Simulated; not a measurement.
# CH10B2Si2: what the fields show

The calculation's input:

```
crystal:
  periodic: [false, false, false]
  atoms:
    - { symbol: B, position_ang: [-2.1973, 0.3781, 1.2123] }
    - { symbol: Si, position_ang: [-0.3832, -0.0145, 1.4998] }
    - { symbol: B, position_ang: [0.4877, -0.2198, -0.2197] }
    - { symbol: C, position_ang: [1.2557, -1.6038, -0.5891] }
    - { symbol: Si, position_ang: [0.5998, 1.2708, -1.4557] }
    - { symbol: H, position_ang: [-2.9674, 0.6072, 2.1187] }
    - { symbol: H, position_ang: [-2.6296, 0.5354, 0.1024] }
    - { symbol: H, position_ang: [-0.2497, -1.2514, 2.2515] }
    - { symbol: H, position_ang: [0.2661, 1.0874, 2.3037] }
    - { symbol: H, position_ang: [0.4041, -2.4025, -0.5659] }
    - { symbol: H, position_ang: [1.9494, -1.8698, 0.1842] }
    - { symbol: H, position_ang: [1.6675, -1.5511, -1.5739] }
    - { symbol: H, position_ang: [1.9545, 1.6463, -1.7164] }
    - { symbol: H, position_ang: [-0.0885, 0.9167, -2.6798] }
    - { symbol: H, position_ang: [-0.0909, 2.4202, -0.8426] }
basis:
  gaussian: { orbitals: def2-SVP }
hamiltonian:
  xc: lda
relax:
  f_tol: 0.02
  max_steps: 50
output:
  orbitals: {}
```

Launched as:

```sh
dft run input.yaml --threads 2 --pin off --max-ram 3072MiB --backend cpu --events-out ev --progress --plain --runs-dir out
```

The fields are those of the relaxed geometry.

Level of theory: RKS LDA/def2-SVP.

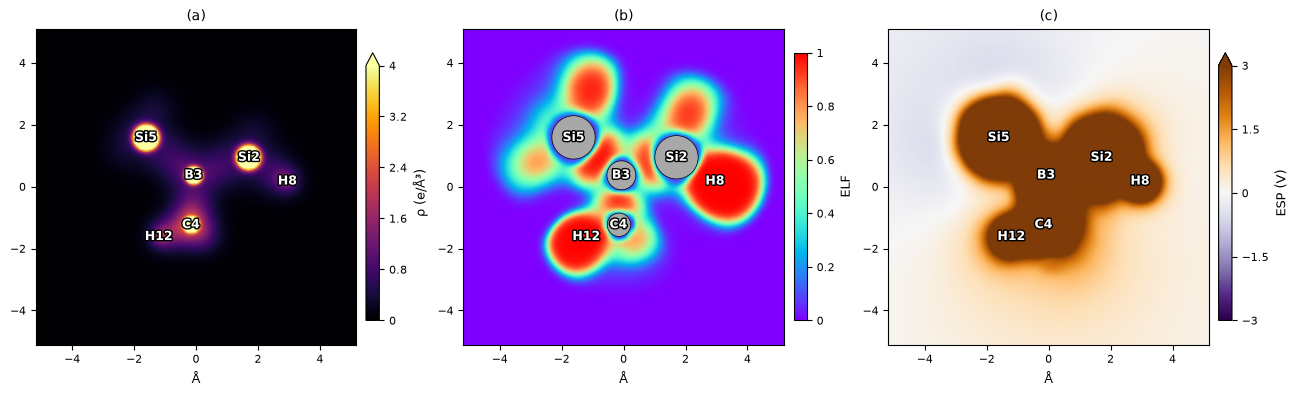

Figure 1. (a) total electron density; (b) electron localisation function; (c) molecular electrostatic potential on the plane of atoms B3, C4 and H12. Grey discs cover the atomic cores in the ELF map.

> Describe what can be read from this map.

- The plane passes through Si, B, C and H nuclei.
- C–B (1.60 Å): ρ at the midpoint is about 1.2 e/Å³; the ELF peaks at about 0.90 between the atoms (localised, covalent bonding).
- Si–B (1.89 Å): ρ is about 0.8 e/Å³ halfway; the ELF peaks at about 0.90 between the atoms (a shared electron pair).
- C–H (1.11 Å): ρ is about 1.9 e/Å³ halfway; the ELF climbs to about 1 towards the hydrogen, as it does in any bond to H: an ordinary covalent bond to hydrogen.
- Si–B (1.98 Å): the density is about 0.77 e/Å³ at the midpoint; the ELF peaks at about 1 between the atoms: a shared electron pair.
- In this plane, outside the dense part of the molecule, the potential is most negative (−0.5 V) near H15, which lies off the plane.

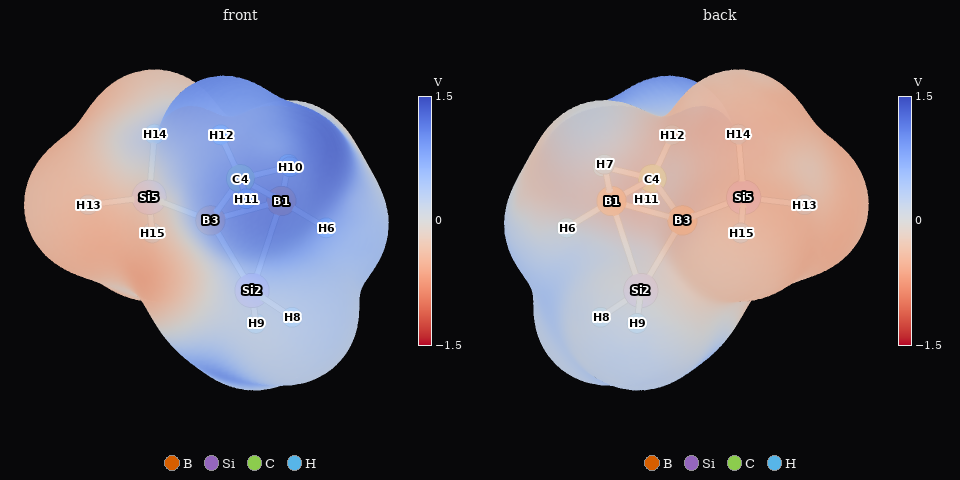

Figure 2. The molecular electrostatic potential painted on the density surface at 0.001 e/bohr³, seen from the front and from behind; the colour scale runs from red (negative) to blue (positive).

> Where is the surface potential most negative and most positive?

The most negative region (about −0.6 V) lies over H13, the most positive (about +1.2 V) over H10.

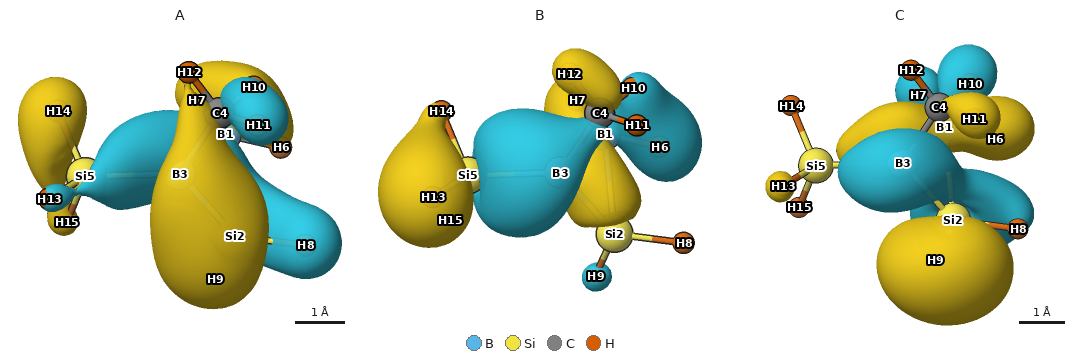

Figure 3. Three frontier orbitals at ±0.08 Å⁻³ᐟ² (yellow and cyan are the two phases), in no order.

> Order the three orbitals by energy and name them.

B is the HOMO−1 (−6.90 eV). It lies mainly on Si5 (about 25 %), B3 (about 25 %), H13 (about 15 %), B1 (about 10 %) and Si2 (about 5 %). A is the HOMO (−5.79 eV). It lies mainly on Si2 (about 30 %), B3 (about 25 %), B1 (about 10 %) and Si5 (about 10 %). C is the LUMO (−2.03 eV). By Hirshfeld shares it lies mainly on Si2 (about 50 %), B3 (about 15 %) and B1 (about 10 %).

> What is the HOMO–LUMO gap?

3.76 eV between the orbital energies.

Cost: the LDA/def2-SVP relaxation behind this (15 atoms in its input) took 99 s of wall time on 2 threads of Arm Neoverse V1, with a peak memory of 0.17 GiB. The host was shared, and the program was a development build.
